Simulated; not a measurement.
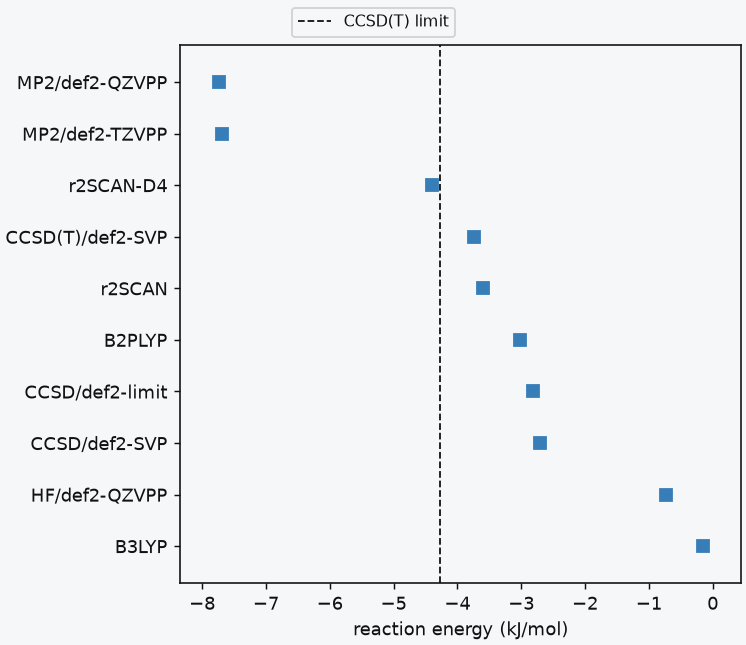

Electronic reaction energy of CH₈SiSn ([CH3][SnH2][SiH3]) + C₂H₇Sb ([CH3][SbH][CH3]) → C₂H₉SbSi ([CH3][Sb]([CH3])[SiH3]) + CH₆Sn ([CH3][SnH3]) (SMILES in brackets) at several levels (functionals in def2-TZVPP unless a basis is named), isolated molecules at PBE0-D4 triple-zeta geometries, minima by their frequencies, no zero-point or thermal terms. The line is frozen-core CCSD(T) at the basis limit (MP2 extrapolated from triple and quadruple zeta, plus CCSD(T) less MP2 in a smaller set). B2PLYP holds a correlation term that converges slowly with the basis, so part of the distance to the limit is basis error. No dispersion term is added to r2SCAN, B2PLYP and B3LYP. The distance of MP2/def2-QZVPP, MP2/def2-TZVPP, CCSD(T)/def2-SVP and CCSD/def2-SVP to the limit includes basis error. Core potentials past Kr.

Question: Which level comes closest to the line (CCSD(T) limit), and which misses most?

Answer: Closest r2SCAN-D4 (−4.4 kJ/mol), against −4.3 kJ/mol; farthest B3LYP (−0.2 kJ/mol).

Question: Give the values.

Answer:
```csv
level,kJ/mol,less CCSD(T) limit
MP2/def2-QZVPP,−7.7,−3.5
MP2/def2-TZVPP,−7.7,−3.4
r2SCAN-D4,−4.4,−0.1
CCSD(T)/def2-SVP,−3.7,0.5
r2SCAN,−3.6,0.7
B2PLYP,−3.0,1.3
CCSD/def2-limit,−2.8,1.5
CCSD/def2-SVP,−2.7,1.6
HF/def2-QZVPP,−0.7,3.5
B3LYP,−0.2,4.1
CCSD(T) limit,−4.3,0.0
```

Caveats: outer-core shells are correlated without core-valence functions, which makes the correlated values less sure; spin-orbit coupling is left out, and with Sn and Sb it can shift these values.
